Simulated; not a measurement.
# What Hf (model cell, started as body-centred cubic) distorts into

Aim: this structure of Hf (model cell, started as body-centred cubic) is to be tested for unstable modes, and one is followed downhill.

Calculated with an electronic-structure code; DFT PBEsol, scalar-relativistic, plane waves, PAW; PAW set soft_1.

This is not the structure that Hf takes at ambient pressure and room temperature (hexagonal, No. 194); it is a model or a phase of other conditions.

### Step 1. Set-up

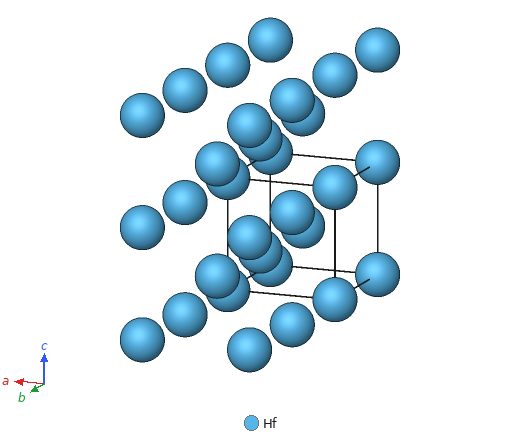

The cell as given, from a free direction (hafnium blue). 1×3×2 cells are drawn. This picture shows the conventional cell, with its axes. Some periodic images of atoms are drawn too.

### Step 2. Phonons on a q mesh

The cell comes from relaxations at this level that are not shown. Stability and thermal properties need the whole zone. Linear response on a 4×4×4 q mesh gives force constants as far as a supercell of that size would.

File input.yaml:

```yaml
crystal:
  lattice:
    - [-1.7446090454, 1.7446090454, 1.7446090454]
    - [1.7446090454, -1.7446090454, 1.7446090454]
    - [1.7446090454, 1.7446090454, -1.7446090454]
  atoms:
    - { symbol: Hf, position: [0.0, 0.0, 0.0] }
kpoints:
  mp_grid: { grid: [16, 16, 16] }
hamiltonian:
  xc: pbesol
  pseudopotentials: { kind: paw, paw: { folder: soft_1 }, xc_functional: pbe }
scf:
  occupations: { method: methfessel_paxton, width: 0.2 }
output:
  eigenvalues: true
phonons:
  method: dfpt
  qmesh: [4, 4, 4]
  temperatures: { t_max: 1000, t_step: 50 }
  qpath:
    path:
      - [[0.0, 0.0, 0.0], [0.5, -0.5, 0.5], [0.0, 0.0, 0.5], [0.0, 0.0, 0.0], [0.25, 0.25, 0.25], [0.5, -0.5, 0.5]]
      - [[0.25, 0.25, 0.25], [0.0, 0.0, 0.5]]
    npoints: 10
```

Launch:

```bash
$ dft run input.yaml --threads 8 --pin off --max-ram 16384MiB --backend cpu --events-out ev --progress --plain --runs-dir out
```

Numbers of over 12 decimals in the logs are rounded to 6 here.

What it wrote:

```text
Engine: dft, aarch64-unknown-linux-gnu
Pseudopotentials: kind: paw
Pseudopotential: Hf, paw, valence charge 26, recommended cutoff 420 eV (normal), soft_1/Hf.paw
Functional definition: PBEsol
  exchange = pbesol_x
  correlation = pbesol_c
Crystal: 1 atoms, lattice volume = 21.240 Å³
Basis set: ecut = 420 eV, 381 PW (Γ), exchange–correlation on 48×48×48 points (8 copies of the dense FFT grid, shifted against one another)
Bands: 17, of which v1, the nominal top of the filled ones, is band 13 counted from 1 (12 counted from 0)
Symmetry: 48 space group operations
k-points: 145 of 4096
Non-local potential: Hf, projectors of the file, l = 0: 3, l = 1: 2, l = 2: 2, l = 3: 3
PAW form: soft (Blöchl's): semilocal exchange-correlation on the pseudo side does not see the compensation charge
PAW frozen core: Hf, regenerated for the run's functional, and the local potential with it (the file was generated under x = pbe(κ = 0.804, μ = 0.219515), c = pbe(β = 0.066725))
PAW one-centre angular grid: Hf, 590 points (default); XC on 64 Gauss nodes
Initial density: superposition of atomic densities (chi_scale 0.1, normalization cell)
Initial wavefunctions: pseudopotential atomic-orbital guess
Functional: x = pbesol(κ = 0.804, μ = 0.123457), c = pbesol(β = 0.046)
SCF iter   1: F=—  HF=-15598.737936 eV  |F-HF|=—  |Δ(HF+E_count)|=         —  Δρ=3.09e-2  dr2=2.58e-1  ethr=3.10e-3  ⟨swp⟩=5.1  Hψ=11043  notcnv=0
preconditioner: auto → Kerker (q_TF=auto, 2.822 Å⁻¹)  [metal: Δε(μ)=0.050 eV  Ē_g=17.905 eV  σ=0.200 eV  W_gap=0.20  n_scr=12 (ndim 8)  ℏωp=39.5 eV  f_vac=0.000  D(μ)=1.53/eV (n_scr^D=18)]
SCF iter   2: F=—  HF=-15598.675414 eV  |F-HF|=—  |Δ(HF+E_count)|=   6.25e-2  S|Δr|=    0.00e0  Δρ=1.83e-2  dr2=9.20e-2  ethr=9.94e-4  ⟨swp⟩=2.9  Hψ=5126  notcnv=0
SCF iter   3: F=—  HF=-15598.651578 eV  |F-HF|=—  |Δ(HF+E_count)|=   2.38e-2  S|Δr|=    0.00e0  Δρ=8.69e-3  dr2=2.03e-2  ethr=3.54e-4  ⟨swp⟩=2.0  Hψ=4056  notcnv=0  defer=10
SCF iter   4: F=—  HF=-15598.636307 eV  |F-HF|=—  |Δ(HF+E_count)|=   1.53e-2  S|Δr|=    0.00e0  Δρ=2.94e-3  dr2=8.48e-4  ethr=7.80e-5  ⟨swp⟩=2.0  Hψ=4367  notcnv=0  defer=10
SCF iter   5: F=—  HF=-15598.636990 eV  |F-HF|=—  |Δ(HF+E_count)|=   6.83e-4  S|Δr|=    0.00e0  Δρ=5.30e-4  dr2=6.50e-5  ethr=3.26e-6  ⟨swp⟩=2.1  Hψ=3433  notcnv=0  defer=10
SCF iter   6: F=—  HF=-15598.637056 eV  |F-HF|=—  |Δ(HF+E_count)|=   6.54e-5  S|Δr|=    0.00e0  Δρ=1.08e-4  dr2=1.24e-6  ethr=2.50e-7  ⟨swp⟩=2.2  Hψ=4379  notcnv=0  defer=10
SCF iter   7: F=—  HF=-15598.637054 eV  |F-HF|=—  |Δ(HF+E_count)|=   1.67e-6  S|Δr|=    0.00e0  Δρ=2.12e-5  dr2=5.79e-8  ethr=4.78e-9  ⟨swp⟩=2.7  Hψ=4519  notcnv=0  defer=10
SCF iter   8: F=—  HF=-15598.637054 eV  |F-HF|=—  |Δ(HF+E_count)|=   5.48e-9  S|Δr|=    0.00e0  Δρ=3.41e-6  dr2=1.64e-9  ethr=2.23e-10  ⟨swp⟩=2.6  Hψ=4338  notcnv=0  defer=10
SCF iter   9: F=—  HF=-15598.637054 eV  |F-HF|=—  |Δ(HF+E_count)|=  3.09e-11  S|Δr|=    0.00e0  Δρ=5.17e-7  dr2=2.99e-11  ethr=6.33e-12  ⟨swp⟩=2.3  Hψ=4311  notcnv=0  defer=10
SCF iter  10: F=-15598.637054 eV  HF=-15598.637054 eV  |F-HF|=1.82e-12  |Δ(HF+E_count)|=  1.46e-11  S|Δr|=    0.00e0  Δρ=4.04e-8  dr2=1.54e-13  ethr=1.00e-12  ⟨swp⟩=7.1  Hψ=13161  notcnv=0
SCF 1 converged in 10 iterations: F = -15598.637054 eV  dr2 = 1.54e-13
  greatest PAW one-centre occupation: 0.998 electrons in one spin orbital (limit 2), on the Hf atom at site 0 (counted from 0), in its partial waves of l = 0
NSCF: frozen V_eff on 145 k-points
NSCF: frozen V_eff on 349 k-points
DFPT response loops at q = (0, 0, 0) (fractional): preconditioner auto → Kerker (q_TF=auto, 2.822 Å⁻¹) (partly filled bands, converged f_vac=0.000); β = 1.00, the filter's whole step (`scf.mixing.beta` (0.50) is not read by the response loops under this deck's `scf.mixing.preconditioner`; to damp them name `kerker` or `kerker_dos`, under which they read `scf.mixing.beta`, and type it under 1.00, their step now; both keys bind the ground state too); Broyden in place of MSR1
NSCF: frozen V_eff on 4352 k-points
DFPT response loops at q = (0, 0, 0.25) (fractional): mixed as the last ones told, above
NSCF: frozen V_eff on 2196 k-points
DFPT response loops at q = (0, 0, -0.5) (fractional): mixed as the last ones told, above
NSCF: frozen V_eff on 8192 k-points
DFPT response loops at q = (0, 0.25, 0.25) (fractional): mixed as the last ones told, above
NSCF: frozen V_eff on 1178 k-points
DFPT response loops at q = (0.25, 0.25, 0.25) (fractional): mixed as the last ones told, above
NSCF: frozen V_eff on 2320 k-points
DFPT response loops at q = (0.25, 0.25, -0.25) (fractional): mixed as the last ones told, above
NSCF: frozen V_eff on 4352 k-points
DFPT response loops at q = (0.25, -0.5, -0.5) (fractional): mixed as the last ones told, above
NSCF: frozen V_eff on 698 k-points
DFPT response loops at q = (-0.5, -0.5, -0.5) (fractional): mixed as the last ones told, above
SCF converged after 10 iterations
Stability not checked: this state was not tested for a lower state beside it, because cold or Methfessel-Paxton smearing, or corrected tetrahedra, fill the levels in a way that the test cannot read (fill_not_monotonic; see scf.lower_state_search)
Free energy (F): -15598.637054 eV
Harris-Foulkes:  -15598.637054 eV  (|F-HF|=1.82e-12)
Internal energy: -15598.640534 eV  (E = F + TS)
E sigma→0 (E₀):  -15598.637924 eV
Entropy (-TS):   0.003481 eV (3.481 meV/atom)
Fermi energy:    18.708087 eV
--- Per-component energies (eV) ---
  E_band       = 18.212296
  E_kinetic    = 411.596610
  E_local      = -6176.090841  (includes V_loc(G=0)·N_el)
  E_nonlocal   = 64.132791
  E_hartree    = 3017.138585
  E_xc         = -265.179449
  E_vxc        = -255.357736  (∫ρ·V_xc dr)
  E_paw        = -7575.154084  (= ΣΔE_a)
  E_vpaw       = -60.345784  (= ΣTr[D̂ρ^β])
  E_aug_tail   = 0.000098  (compensation charges beyond the density's cutoff)
  E_ewald      = -5076.335300
  E_core_change = 1.251056  (= ΣΔE_core)
  E_smearing   = 0.003481  (= −TS)
  E_closure    = -0.000000  (closes the sum)
  Σ components = -15598.637054   (vs F -15598.637054, Δ=0.00e0)
--- Band table (eV; the first three rows and the last of 145) ---
  k-point 0: bands = [... 9 lower, 7.4579, 7.4941, 11.5045, 20.2434, 20.2434, 20.2434, 23.1905, 23.1905]
  k-point 1: bands = [... 9 lower, 7.4571, 7.4909, 11.6588, 20.1346, 20.2043, 20.3976, 23.0098, 23.1890]
  k-point 2: bands = [... 9 lower, 7.4549, 7.4832, 12.1040, 19.8424, 20.0346, 20.8540, 22.6809, 23.1973]
  k-point 144: bands = [... 9 lower, 7.4685, 7.4685, 15.9036, 15.9036, 25.8740, 25.8740, 25.8740, 26.3590]
--- Phonons (Γ-DFPT): 1 representative perturbation + reference (Σ response iterations 3) ---
  ASR residual: 7.752e-6 → 0.000e0 eV/Å²; symmetrization residual: 1.091e-11 eV/Å²
  ASR residual per site (eV/Å²): 7.75e-6
  Γ frequencies (cm⁻¹): 0.00 0.00 0.00
--- Phonons (arbitrary-q DFPT): 8 irreducible q on the 4×4×4 mesh ---
  q = [0.0000, 0.0000, 0.0000] (star 1, of the zone-centre solve; hermiticity 4.38e-8, symmetrization 1.41e-6): -0.00 -0.00 0.00
  q = [0.0000, 0.0000, 0.2500] (star 12, 2 solved perturbations in 3336 linear systems a pass and spin channel, the states on 2176 of 4096 k-point pairs; hermiticity 1.90e-12, symmetrization 5.75e-12): -45.89 56.50 93.53
  q = [0.0000, 0.0000, -0.5000] (star 6, 2 solved perturbations in 1719 linear systems a pass and spin channel, the states on 1098 of 4096 k-point pairs; hermiticity 1.66e-12, symmetrization 2.06e-12): -87.56 88.61 96.36
  q = [0.0000, 0.2500, 0.2500] (star 24, 2 solved perturbations in 6272 linear systems a pass and spin channel, the states on 4096 of 4096 k-point pairs; hermiticity 8.23e-7, symmetrization 1.96e-12): -54.14 54.82 110.77
  q = [0.2500, 0.2500, 0.2500] (star 2, 1 solved perturbation on 589 of 4096 k-point pairs; hermiticity 5.13e-12, symmetrization 1.16e-11): -36.33 -36.33 -36.33
  q = [0.2500, 0.2500, -0.2500] (star 6, 2 solved perturbations in 1808 linear systems a pass and spin channel, the states on 1160 of 4096 k-point pairs; hermiticity 1.17e-12, symmetrization 1.99e-12): 73.59 91.97 91.97
  q = [0.2500, -0.5000, -0.5000] (star 12, 2 solved perturbations in 3336 linear systems a pass and spin channel, the states on 2176 of 4096 k-point pairs; hermiticity 2.47e-13, symmetrization 1.14e-12): 96.58 117.47 119.17
  q = [-0.5000, -0.5000, -0.5000] (star 1, 1 solved perturbation on 349 of 4096 k-point pairs; hermiticity 1.96e-13, symmetrization 1.40e-12): 138.32 138.32 138.32
  sum rule: each row above includes the acoustic sum rule's correction from the zone centre's row sums; it moved no ω² by more than (0.11 cm⁻¹)²
  mesh force constants: q→R imaginary residual 0.00e0; ASR residual 7.752e-6 → 0.000e0 eV/Å²; symmetrization residual 1.776e-15 eV/Å²
  interpolated dispersion: 62 rows × 3 modes
  density of states and harmonic sums: on the 28×28×28 q-mesh, interpolated from the force constants of a 4×4×4 supercell (no non-analytic term)
  largest difference from the sums on the solved wave vectors: F 3.79e-2 eV, S 4.75e-5 and C_V 9.84e-6 eV/K
  zero-point energy: 0.012496 eV/cell   skipped modes (ω ≤ 0): 421, of them read as no rigid motion or as one in doubt: 418 (6.849e-1 modes/cell left out, lowest -87.87 cm⁻¹)   left out of the sums: 2.28e-1 of the cell's modes: C_V's classical limit lies that fraction below 3 k_B per atom; for a crystal, a wire or a layer, F and S can be off by more, and a phonons.interpolated_qmesh denser along its periods is the remedy for the sampling
```

Wall time 1.8 min (8 threads of Arm Neoverse V1, shared host); peak memory 3.9 GiB.

This step gave:

- volume per atom: 21.24 Å³
- gap on the k-mesh: 0 eV
- sum-rule residual before enforcement: 7.75e-6 eV/Å²
- lowest frequency on the path: -87.86 cm⁻¹
- highest frequency on the path or at a solved wavevector: 138.3 cm⁻¹
- lowest mode on the q mesh (acoustic modes at Γ apart): -87.56 cm⁻¹

Frequencies (cm⁻¹) solved at each irreducible wavevector; negative means imaginary. Frequencies by wavevector, by row:

| q in reciprocal lattice units | star | mode 1 | mode 2 | mode 3 |
| --- | --- | --- | --- | --- |
| 0 0 0 | 1 | 0 | 0 | 0 |
| 0 0 0.25 | 12 | -45.9 | 56.5 | 93.5 |
| 0 0 -0.5 | 6 | -87.6 | 88.6 | 96.4 |
| 0 0.25 0.25 | 24 | -54.1 | 54.8 | 110.8 |
| 0.25 0.25 0.25 | 2 | -36.3 | -36.3 | -36.3 |
| 0.25 0.25 -0.25 | 6 | 73.6 | 92 | 92 |
| 0.25 -0.5 -0.5 | 12 | 96.6 | 117.5 | 119.2 |
| -0.5 -0.5 -0.5 | 1 | 138.3 | 138.3 | 138.3 |

Interpolated from a 4×4×4 q mesh. The phonon branches at the labelled points (cm⁻¹):

| point | branch 1 | branch 2 | branch 3 |
| --- | --- | --- | --- |
| Γ | 0 | 0 | 0 |
| H | 138 | 138 | 138 |
| N | -88 | 89 | 96 |
| Γ | 0 | 0 | 0 |
| P | -36 | -36 | -36 |
| H | 138 | 138 | 138 |
| jump to P | -36 | -36 | -36 |
| N | -88 | 89 | 96 |

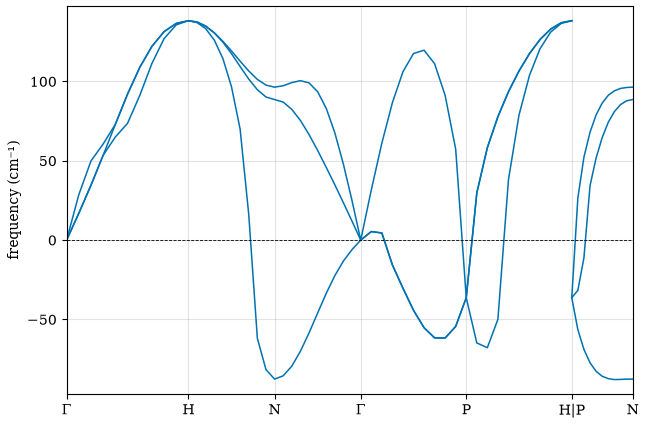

Phonon branches along the path.

Symmetry leaves 8 wavevectors to solve. The lowest mode among them, the acoustic zeros apart, lies at q = (0, 0, -0.5) and is imaginary, 87.6i cm⁻¹, so the energy falls along it.

### Step 3. The mode frozen in, largest atomic shift 0 Å

The mode followed lies at q = (0, 0.25, 0.25) with frequency 54.1i cm⁻¹, one of the unstable modes though not the softest. At small amplitude the distorted cell has space group no. 11 by a symmetry search on the positions. The undistorted cell that holds it gives the zero of energy on the same k mesh.

System of this step: Hf (model cell, started as body-centred cubic). The structure is cubic, space group Im-3m (No. 229). The conventional cell has a = 3.489 Å, b = 3.489 Å, c = 3.489 Å, α = 90.00°, β = 90.00°, γ = 90.00°. Nearest to Hf lie 8 Hf at 3.02 Å.

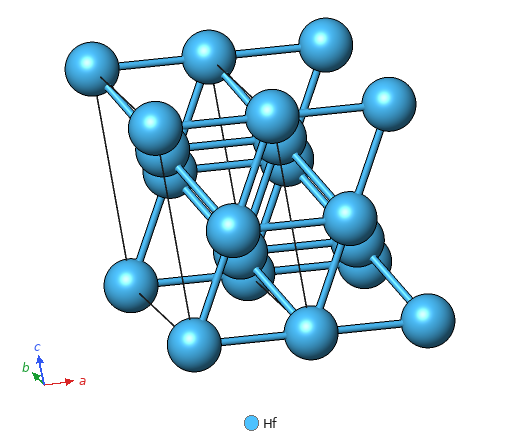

The cell of this step (hafnium blue). 2×1×1 cells are drawn. Some periodic images of atoms are drawn too.

input.yaml, the sections that differ from step 2:

```yaml
crystal:
  lattice:
    - [-1.7446090454, 1.7446090454, 1.7446090454]
    - [0.0, -3.4892180908, 3.4892180908]
    - [5.2338271362, 1.7446090454, 1.7446090454]
  atoms:
    - { symbol: Hf, position: [0.0, 0.0, 0.0] }
    - { symbol: Hf, position: [0.75, 0.5, 0.25] }
    - { symbol: Hf, position: [0.5, 0.0, 0.5] }
    - { symbol: Hf, position: [0.25, 0.5, 0.75] }
kpoints:
  mp_grid: { grid: [14, 8, 8] }
output:
  forces: true
  stress: true
  eigenvalues: true
# hamiltonian, scf: as in step 2
# phonons: removed
```

What it wrote:

```text
[...]
Crystal: 4 atoms, lattice volume = 84.960 Å³
Basis set: ecut = 420 eV, 1637 PW (Γ), exchange–correlation on 48×72×80 points (8 copies of the dense FFT grid, shifted against one another)
Bands: 63, of which v1, the nominal top of the filled ones, is band 52 counted from 1 (51 counted from 0)
Symmetry: 16 space group operations
[...]
k-points: 290 of 896
[...]
k-point 0: bands = [... 48 lower, 17.9700, 17.9700, 18.0989, 18.6967, 18.6967, 20.0085, 20.2432, 20.2433, ... 7 higher]
  k-point 1: bands = [... 48 lower, 17.9284, 18.1150, 18.1555, 18.6151, 18.7306, 19.8624, 20.1764, 20.1968, ... 7 higher]
  k-point 2: bands = [... 48 lower, 18.0313, 18.1416, 18.3752, 18.4714, 18.8373, 19.4982, 19.9785, 20.0421, ... 7 higher]
  k-point 289: bands = [... 48 lower, 17.4667, 17.4667, 18.0980, 18.0980, 20.0093, 20.0093, 20.4460, 20.4460, ... 7 higher]
[key lines of the parts left out:]
SCF converged after 8 iterations
Free energy (F): -62394.545090 eV
Fermi energy:    18.697145 eV
P = ⅓ Tr σ = 0.0516 GPa (0.516 kbar)
```

Wall time 13 s (8 threads); peak memory 1.3 GiB.

This step gave:

- pressure: 0.05158 GPa
- energy from the undistorted cell: 0 meV/atom

The run ends at a pressure of 0.05 GPa.

### Step 4. The mode frozen in, largest atomic shift 0.22 Å

The atoms are moved along the unstable eigenvector, the largest shift by 0.22 Å, with the cell fixed.

input.yaml, the sections that differ from step 3:

```yaml
crystal:
  lattice:
    - [-1.7446090454, 1.7446090454, 1.7446090454]
    - [0.0, -3.4892180908, 3.4892180908]
    - [5.2338271362, 1.7446090454, 1.7446090454]
  atoms:
    - { symbol: Hf, position: [0.0645982327, 0.0, -0.0126218212] }
    - { symbol: Hf, position: [0.6854017673, 0.5, 0.2626218212] }
    - { symbol: Hf, position: [0.4354017673, 0.0, 0.5126218212] }
    - { symbol: Hf, position: [0.3145982327, 0.5, 0.7373781788] }
# kpoints, hamiltonian, scf, output: as in step 3
```

What it wrote:

```text
[...]
Crystal: 4 atoms, lattice volume = 84.960 Å³
Basis set: ecut = 420 eV, 1637 PW (Γ), exchange–correlation on 48×72×80 points (8 copies of the dense FFT grid, shifted against one another)
Bands: 63, of which v1, the nominal top of the filled ones, is band 52 counted from 1 (51 counted from 0)
Symmetry: 4 space group operations
[...]
k-points: 290 of 896
[...]
k-point 0: bands = [... 48 lower, 17.9464, 17.9560, 18.3444, 18.5064, 18.8877, 19.9593, 20.0198, 20.5249, ... 7 higher]
  k-point 1: bands = [... 48 lower, 17.9185, 18.1267, 18.3391, 18.5770, 18.8027, 19.8735, 19.8865, 20.4475, ... 7 higher]
  k-point 2: bands = [... 48 lower, 18.0276, 18.3611, 18.4186, 18.4333, 18.8193, 19.5119, 19.7176, 20.2192, ... 7 higher]
  k-point 289: bands = [... 48 lower, 17.3207, 17.3207, 18.2306, 18.2306, 19.4568, 19.4568, 20.5471, 20.5471, ... 7 higher]
[key lines of the parts left out:]
SCF converged after 10 iterations
Free energy (F): -62394.647989 eV
Fermi energy:    18.751122 eV
P = ⅓ Tr σ = 1.2562 GPa (12.562 kbar)
```

Run time: 15 s. Hardware: 8 threads; peak memory 1.3 GiB.

This step gave:

```
pressure                         : 1.256 GPa
energy from the undistorted cell : -25.65 meV/atom
```

The energy, extrapolated to zero smearing, is -25.65 meV/atom against the undistorted cell.

The run ends at a pressure of 1.26 GPa, with forces up to 0.47 eV/Å.

### Step 5. Energy along the mode, all amplitudes (two of the runs are shown above)

An imaginary frequency means negative curvature, so the energy should fall and then rise again as anharmonic terms take over.

This step gave:

- depth at the lowest point sampled: 25.65 meV/atom
- largest atomic shift at that point: 0.22 Å

The energy from the parent by largest atomic shift:

| largest atomic shift (Å) | energy from the parent (meV/atom) |
| --- | --- |
| 0.000 | 0 |
| 0.040 | -1.57 |
| 0.080 | -5.82 |
| 0.140 | -15.5 |
| 0.220 | -25.6 |
| 0.320 | -5.52 |
| 0.450 | 95.5 |

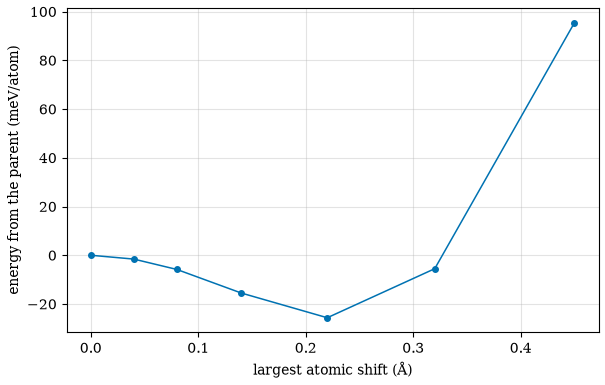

Energy from the parent, plotted against largest atomic shift.

Displacement at unit largest shift by atom:

| atom | x (Å) | y (Å) | z (Å) | size |
| --- | --- | --- | --- | --- |
| Hf1 | -0.81 | 0.41 | 0.41 | 1.00 |
| Hf2 | 0.81 | -0.41 | -0.41 | 1.00 |
| Hf3 | 0.81 | -0.41 | -0.41 | 1.00 |
| Hf4 | -0.81 | 0.41 | 0.41 | 1.00 |

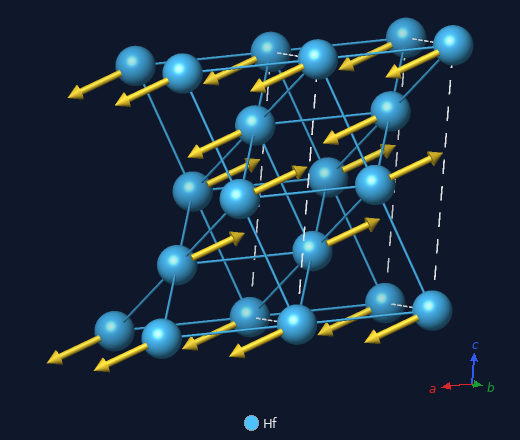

Displacement at unit largest shift as arrows, the longest 1.00 Å. 2×1×1 cells are drawn. Some periodic images of atoms are drawn too.

The lowest of the steps tried is at 0.22 Å, 25.6 meV/atom below the parent; the bottom of the well need not coincide with a step.

(Part 1 of 2 ends here.)

[Logs are printed without paths, hosts, clocks, repeated set-up lines and the standing remarks that a program may print on its own settings, such as how far it seeks lower states.]

[Hosts, paths, dates, database ids (printed as entryN), source tags and the programs' standing remarks are cut or masked in the printed files.]
